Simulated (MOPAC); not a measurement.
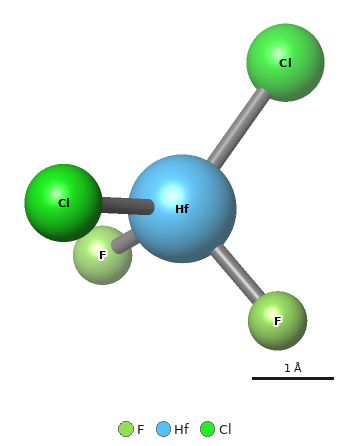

**Figure 1.** The structure (ball-and-stick view, seen at a tilt). Sticks mark near contacts.

# Frequency calculation of HfCl2F2 (part 1 of 2)

- system: HfCl2F2, SMILES [F][Hf]([F])([Cl])[Cl]
- method: PM6-DH+, closed shell, dispersion DH+ (MOPAC 23.2.5)

The geometry was optimised with PM6-DH+.

## Input (mol.mop)
```
THERMO FORCE PM6-DH+ AUX(PRECISION=6) THREADS=1


F 0.178152 1 -0.561666 1 1.756370 1
Hf 0.018578 1 -0.008706 1 -0.008191 1
F 1.207735 1 -1.089170 1 -0.937301 1
Cl -2.126858 1 -0.616522 1 -0.708852 1
Cl 0.870017 1 2.165794 1 -0.108385 1
```

Run as:
```bash
mopac mol.mop
```

## What the program printed
```
MOPAC v23.2.5
PM6-DH+ CALCULATION RESULTS

 *  PM6-DH+    - CORRECT DISPERSION AND HYDROGEN BOND TERMS USING PM6-DH+
 *  FORCE      - FORCE CALCULATION SPECIFIED
 *  THREADS=1  - MULTI-THREADING NOT USED
 *  AUX        - OUTPUT AUXILIARY INFORMATION
 *  THERMO     - THERMODYNAMIC QUANTITIES TO BE CALCULATED
THERMO FORCE PM6-DH+ AUX(PRECISION=6) THREADS=1

   ATOM   CHEMICAL          X               Y               Z
  NUMBER   SYMBOL      (ANGSTROMS)     (ANGSTROMS)     (ANGSTROMS)

     1       F          0.17815200  *  -0.56166600  *   1.75637000  *
     2      Hf          0.01857800  *  -0.00870600  *  -0.00819100  *
     3       F          1.20773500  *  -1.08917000  *  -0.93730100  *
     4      Cl         -2.12685800  *  -0.61652200  *  -0.70885200  *
     5      Cl          0.87001700  *   2.16579400  *  -0.10838500  *

          CARTESIAN COORDINATES

    NO.       ATOM           X           Y           Z

     1         F          0.1782     -0.5617      1.7564
     2        Hf          0.0186     -0.0087     -0.0082
     3         F          1.2077     -1.0892     -0.9373
     4        Cl         -2.1269     -0.6165     -0.7089
     5        Cl          0.8700      2.1658     -0.1084

 "Third-Generation Hydrogen-Bonding Corrections for Semiempirical QM Methods and Force Fields"

           Empirical Formula: F2 Hf Cl2  =     5 atoms

      MOLECULAR POINT GROUP   :   C2v

      RHF CALCULATION, NO. OF DOUBLY OCCUPIED LEVELS = 16

          *********************************************
          *                                           *
          *                 WARNING                   *
          *                                           *
          *********************************************

          Dispersion parameters missing for Hafnium

          *********************************************
          *                                           *
          *              END OF WARNING               *
          *                                           *
          *********************************************

          HEAT OF FORMATION =    -302.687831 KCALS/MOLE

          CARTESIAN COORDINATE DERIVATIVES

   NUMBER  ATOM         X            Y            Z

     1       F     -0.025688    -0.003699     0.003562
     2      Hf      0.032259     0.007047     0.000433
     3       F     -0.000122    -0.003400     0.001465
     4      Cl     -0.005540     0.001806    -0.004963
     5      Cl     -0.000901    -0.001744    -0.000487

 DIPOLE           X         Y         Z       TOTAL
 POINT-CHG.     1.703    -2.193     0.001     2.777
 HYBRID        -0.729     0.940    -0.000     1.189
 SUM            0.974    -1.253     0.000     1.587

          GRADIENT NORM =   0.04305

          MOLECULAR WEIGHT =  287.39

          ROTATIONAL CONSTANTS IN CM(-1)

          A =    0.07974667   B =    0.04384740   C =    0.03897036

           PRINCIPAL MOMENTS OF INERTIA IN UNITS OF 10**(-40)*GRAM-CM**2

          A =      351.0209   B =      638.4130   C =      718.3088

          ORIENTATION OF MOLECULE IN FORCE CALCULATION

    NO.       ATOM         X         Y         Z

     1          F      -1.9289    0.0939   -0.0000
     2         Hf      -0.0729    0.0939   -0.0000
     3          F       0.3863    1.8922   -0.0000
     4         Cl       0.5966   -0.7685    2.0667
     5         Cl       0.5970   -0.7688   -2.0665

    FIRST DERIVATIVES WILL BE USED IN THE CALCULATION OF SECOND DERIVATIVES

          ESTIMATED TIME TO COMPLETE CALCULATION =        0.12 SECONDS

    FOR POINT-GROUP C2v  THERE ARE   4 UNIQUE SYMMETRY FUNCTIONS.

 STEP:   1 TIME =     0.01 SECS, INTEGRAL =      0.01 TIME LEFT: 172799.99
 STEP:   2 TIME =     0.01 SECS, INTEGRAL =      0.02 TIME LEFT: 172799.98
 STEP:   3 TIME =     0.01 SECS, INTEGRAL =      0.02 TIME LEFT: 172799.98
 STEP:   4 TIME =     0.00 SECS, INTEGRAL =      0.03 TIME LEFT: 172799.97
 STEP:   5 TIME =     0.01 SECS, INTEGRAL =      0.04 TIME LEFT: 172799.96
 STEP:   6 TIME =     0.01 SECS, INTEGRAL =      0.04 TIME LEFT: 172799.96
 STEP:   7                       INTEGRAL =      0.04 TIME LEFT: 172799.96
 STEP:   8                       INTEGRAL =      0.04 TIME LEFT: 172799.96
 STEP:   9                       INTEGRAL =      0.04 TIME LEFT: 172799.96
 STEP:  10 TIME =     0.01 SECS, INTEGRAL =      0.05 TIME LEFT: 172799.95
 STEP:  11 TIME =     0.01 SECS, INTEGRAL =      0.06 TIME LEFT: 172799.94
 STEP:  12 TIME =     0.01 SECS, INTEGRAL =      0.07 TIME LEFT: 172799.93
 STEP:  13                       INTEGRAL =      0.07 TIME LEFT: 172799.93
 STEP:  14                       INTEGRAL =      0.07 TIME LEFT: 172799.93
 STEP:  15                       INTEGRAL =      0.07 TIME LEFT: 172799.93

(To convert to Hartree/Bohr^2, multiply by (10^(-21) x N x a0^2)/(4.184 x 627.51) =  0.0642)

           FORCE MATRIX IN MILLIDYNES/ANGSTROM

                  F  1      Hf  2       F  3      Cl  4      Cl  5
 ------------------------------------------------------------------
     F    1   4.848440
    Hf    2   4.666291   8.659326
     F    3   0.252104   4.667036   4.848440
    Cl    4   0.225354   2.082133   0.225751   2.157376
    Cl    5   0.224926   2.080044   0.224901   0.173770   2.157376

          HEAT OF FORMATION =    -302.687831 KCALS/MOLE

          ZERO POINT ENERGY       3.838 KCAL/MOL

           NORMAL COORDINATE ANALYSIS (Total motion = 1 Angstrom)

   Root No.       1         2         3         4         5         6         7         8

                 1 A1      1 B1      1 B2      1 A2      2 A1      3 A1      2 B2      2 B1

                  77.3      86.1     132.6     132.8     165.6     347.0     362.2     684.6

           1    0.0680    0.0797   -0.0000    0.0000    0.0283   -0.0177   -0.0000    0.4604
           2   -0.0144   -0.2287    0.0000   -0.0000    0.4205   -0.0352    0.0000    0.0006
           3    0.0000    0.0000    0.3439   -0.3623   -0.0000    0.0000    0.0574    0.0000
           4    0.0663    0.0783    0.0000    0.0000    0.0287   -0.0510    0.0000   -0.0615
           5   -0.0855    0.0608   -0.0000    0.0000   -0.0370    0.0657   -0.0000   -0.0477
           6    0.0000    0.0000   -0.0583   -0.0000    0.0000   -0.0000   -0.1449   -0.0000
           7   -0.0028   -0.2018   -0.0000   -0.0000   -0.4144    0.0384   -0.0000    0.1148
           8   -0.0695    0.1339    0.0000    0.0000    0.0769    0.0084    0.0000    0.4458
           9    0.0000   -0.0000    0.3439    0.3623   -0.0001    0.0000    0.0574   -0.0000
          10   -0.1845   -0.1645   -0.0744    0.1087    0.0312    0.1227    0.0978    0.0006
          11    0.2377   -0.1277    0.0958    0.0845   -0.0402   -0.1581   -0.1260    0.0004
          12    0.2261   -0.0000   -0.0375    0.0000    0.0212    0.3682    0.3340    0.0000
          13   -0.1845   -0.1645    0.0744   -0.1088    0.0312    0.1228   -0.0979    0.0006
          14    0.2376   -0.1277   -0.0958   -0.0845   -0.0402   -0.1582    0.1260    0.0005
          15   -0.2261   -0.0000   -0.0374    0.0000   -0.0212   -0.3681    0.3340    0.0000

   Root No.       9

                 4 A1

                 696.3

           1    0.4544
           2    0.0019
           3    0.0000
           4   -0.0343
           5    0.0442
           6   -0.0000
           7   -0.1144
           8   -0.4397
           9    0.0000
          10   -0.0047
          11    0.0060
          12   -0.0159
          13   -0.0047
          14    0.0060
          15    0.0159

           MASS-WEIGHTED COORDINATE ANALYSIS (NORMAL COORDINATES)

   Root No.       1         2         3         4         5         6         7         8

                 1 A1      1 B1      1 B2      1 A2      2 A1      3 A1      2 B2      2 B1

                  77.3      86.1     132.6     132.8     165.6     347.0     362.2     684.6

           1    0.0845    0.1307   -0.0001    0.0001    0.0456   -0.0208   -0.0000    0.6640
           2   -0.0179   -0.3752    0.0001   -0.0000    0.6758   -0.0414    0.0000    0.0009
           3    0.0000    0.0000    0.5999   -0.6275   -0.0001    0.0000    0.0679    0.0001
           4    0.2526    0.3940    0.0000    0.0000    0.1413   -0.1837    0.0001   -0.2717
           5   -0.3254    0.3058   -0.0000    0.0000   -0.1821    0.2367   -0.0001   -0.2109
           6    0.0001    0.0000   -0.3119   -0.0000    0.0000   -0.0000   -0.5252   -0.0000
           7   -0.0035   -0.3310   -0.0001   -0.0001   -0.6660    0.0452   -0.0000    0.1656
           8   -0.0863    0.2197    0.0001    0.0001    0.1235    0.0099    0.0000    0.6430
           9    0.0000   -0.0001    0.5998    0.6276   -0.0001    0.0000    0.0679   -0.0000
          10   -0.3131   -0.3687   -0.1773    0.2573    0.0685    0.1971    0.1580    0.0011
          11    0.4032   -0.2862    0.2283    0.1999   -0.0883   -0.2539   -0.2035    0.0009
          12    0.3835   -0.0000   -0.0893    0.0000    0.0465    0.5913    0.5395    0.0000
          13   -0.3130   -0.3687    0.1773   -0.2573    0.0685    0.1972   -0.1581    0.0012
          14    0.4032   -0.2862   -0.2283   -0.1999   -0.0882   -0.2540    0.2036    0.0009
          15   -0.3837   -0.0000   -0.0892    0.0000   -0.0465   -0.5912    0.5395    0.0000

   Root No.       9

                 4 A1

                 696.3

           1    0.6823
           2    0.0029
           3    0.0001
           4   -0.1579
           5    0.2035
           6   -0.0000
           7   -0.1718
           8   -0.6603
           9    0.0000
          10   -0.0097
          11    0.0123
          12   -0.0326
          13   -0.0096
          14    0.0123
          15    0.0326

          DESCRIPTION OF VIBRATIONS

 VIBRATION          1    1A1         ATOM PAIR     ENERGY CONTRIBUTION    RADIAL
 FREQUENCY            77.30         Hf2 -- Cl4         +33.0% (125.6%)      0.8%
 TRANSITION DIPOLE   0.0029         Hf2 -- Cl5         +33.0% (125.6%)      0.8%
 TRAVEL (Ang.)       0.2270         F 1 -- Hf2         +17.0% ( 90.3%)     23.0%
 REDUCED MASS       16.9269         Hf2 -- F 3         +17.0% ( 90.3%)     23.1%
 EFFECTIVE MASS    147.0958
 FORCE CONSTANT      0.0596

 VIBRATION          2    1B1         ATOM PAIR     ENERGY CONTRIBUTION    RADIAL
 FREQUENCY            86.13         Hf2 -- Cl4         +30.6% (146.5%)      0.0%
 TRANSITION DIPOLE   0.3998         Hf2 -- Cl5         +30.6% (146.5%)      0.0%
 TRAVEL (Ang.)       0.2258         Hf2 -- F 3         +19.4% (116.6%)     13.0%
 REDUCED MASS       15.3525         F 1 -- Hf2         +19.4% (116.6%)     13.0%
 EFFECTIVE MASS    204.1976
 FORCE CONSTANT      0.0671

 VIBRATION          3    1B2         ATOM PAIR     ENERGY CONTRIBUTION    RADIAL
 FREQUENCY           132.55         F 1 -- Hf2         +38.3% ( 81.4%)      0.0%
 TRANSITION DIPOLE   0.4169         Hf2 -- F 3         +38.3% ( 81.4%)      0.0%
 TRAVEL (Ang.)       0.2658         Hf2 -- Cl5         +11.7% ( 44.9%)      2.9%
 REDUCED MASS        7.2026         Hf2 -- Cl4         +11.7% ( 44.9%)      2.9%
 EFFECTIVE MASS     39.3230
 FORCE CONSTANT      0.0746

 VIBRATION          4    1A2         ATOM PAIR     ENERGY CONTRIBUTION    RADIAL
 FREQUENCY           132.77         Hf2 -- F 3         +46.8% ( 55.6%)      0.0%
 TRANSITION DIPOLE   0.0001         F 1 -- Hf2         +46.8% ( 55.6%)      0.0%
 TRAVEL (Ang.)       0.2755         Hf2 -- Cl5          +3.2% ( 14.5%)      0.0%
 REDUCED MASS        6.6926         Hf2 -- Cl4          +3.2% ( 14.5%)      0.0%
 EFFECTIVE MASS     22.0728
 FORCE CONSTANT      0.0695

 VIBRATION          5    2A1         ATOM PAIR     ENERGY CONTRIBUTION    RADIAL
 FREQUENCY           165.56         Hf2 -- F 3         +39.8% ( 59.2%)      1.2%
 TRANSITION DIPOLE   0.2674         F 1 -- Hf2         +39.8% ( 59.2%)      1.2%
 TRAVEL (Ang.)       0.2187         Hf2 -- Cl5         +10.2% ( 29.9%)      1.3%
 REDUCED MASS        8.5168         Hf2 -- Cl4         +10.2% ( 29.9%)      1.3%
 EFFECTIVE MASS     29.9943
 FORCE CONSTANT      0.1375

 VIBRATION          6    3A1         ATOM PAIR     ENERGY CONTRIBUTION    RADIAL
 FREQUENCY           347.03         Hf2 -- Cl4         +47.3% ( 69.6%)     89.9%
 TRANSITION DIPOLE   3.2461         Hf2 -- Cl5         +47.3% ( 69.6%)     89.9%
 TRAVEL (Ang.)       0.1102         F 1 -- Hf2          +2.7% ( 16.8%)     25.6%
 REDUCED MASS       15.9875         Hf2 -- F 3          +2.7% ( 16.8%)     25.6%
 EFFECTIVE MASS     45.3343
 FORCE CONSTANT      1.1344

 VIBRATION          7    2B2         ATOM PAIR     ENERGY CONTRIBUTION    RADIAL
 FREQUENCY           362.19         Hf2 -- Cl5         +43.4% ( 74.3%)     93.9%
 TRANSITION DIPOLE   6.8608         Hf2 -- Cl4         +43.4% ( 74.3%)     93.9%
 TRAVEL (Ang.)       0.0907         F 1 -- Hf2          +6.6% ( 29.1%)      0.0%
 REDUCED MASS       22.6418         Hf2 -- F 3          +6.6% ( 29.1%)      0.0%
 EFFECTIVE MASS     63.8749
 FORCE CONSTANT      1.7500
```

The MOPAC run behind this (5 atoms in its input) needed 0.1 s of wall time on one thread of Intel Xeon 6975P-C (Granite Rapids). The host was shared with other jobs, which can slow a run.
